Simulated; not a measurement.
## Single-point calculation of AlICl₂ (charge +1)

System: AlICl₂, charge +1, multiplicity 2.
Method: SVWN5/def2-SVP, UKS, core potentials def2-SVP.

The geometry is that of the parent species in another charge or spin state. The geometry comes from this level: PBE0-D4/def2-TZVP.

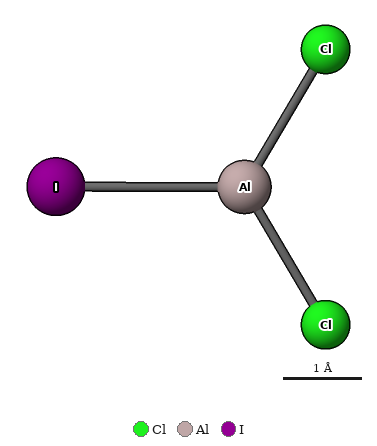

Fig. 1: The structure (ball-and-stick view, seen on its broad side). Sticks mark near contacts. Bond lengths as drawn: Al–Cl 2.07 Å and Al–I 2.44 Å.

Input file:
```yaml
crystal:
  periodic: [false, false, false]
  atoms:
    - {symbol: Cl, position_ang: [0.840100, 0.602400, 1.844800]}
    - {symbol: Al, position_ang: [0.064800, -0.065200, 0.041100]}
    - {symbol: Cl, position_ang: [0.546700, -1.969000, -0.624800]}
    - {symbol: I, position_ang: [-1.396100, 1.371600, -1.281300]}
basis:
  gaussian: {orbitals: def2-SVP}
total_charge: 1
magnetization: {spin_polarized: true, initial_magnetization: 1}
hamiltonian: {xc: {name: SVWN5}}
accuracy: high
output: {orbitals: {seedname: orbitals}}
```

Launched with:
```bash
dft run in.yaml --threads 1 --pin off --max-ram 2610MiB --events-out events.jsonl --progress --plain --runs-dir runs
```

The program's output:
```
Functional definition: SVWN5
  name "SVWN5"
  exchange = slater_x
  correlation = vwn5_c
1596 factors; integrals over basis functions are off by at most 6.3e-9 eV
mean field evaluation 1: about -39604.0551 eV, gradient 2.5e1 eV
mean field evaluation 2: about -39585.1946 eV, gradient 5.7e1 eV
mean field evaluation 4: about -39606.6691 eV, gradient 1.2e1 eV
mean field evaluation 8: about -39608.1606 eV, gradient 5.0e-1 eV
mean field evaluation 16: about -39608.1567 eV, gradient 1.1e-3 eV
mean field evaluation 32: about -39606.3483 eV, gradient 8.4e0 eV
mean field evaluation 64: about -39608.1029 eV, gradient 7.9e-1 eV
mean field -39608.15665589 eV, -1455.5729097310 hartree, gradient 3.1e-8 eV, S^2 0.750762; 9 other end points of the search recorded, 0 dependent functions left out
reference -39608.15665867 eV, -1455.5729098333 hartree; 36, 35 occupied and 44, 45 virtual orbitals, 1596 factors
Total energy: -39608.15665867 eV, -1455.5729098333 hartree
```

Summary:

```csv
quantity,value
outcome,converged
total energy,−1455.572910 hartree
basis functions,80
⟨S²⟩,0.751
SCF solution under orbital rotations,stable
HOMO (either spin),−13.08 eV
LUMO (either spin),−12.98 eV
hardware,"1 thread of Arm Neoverse V1, 24 GiB of memory available, shared host"
wall time,16 s
peak memory,0.23 GiB
```
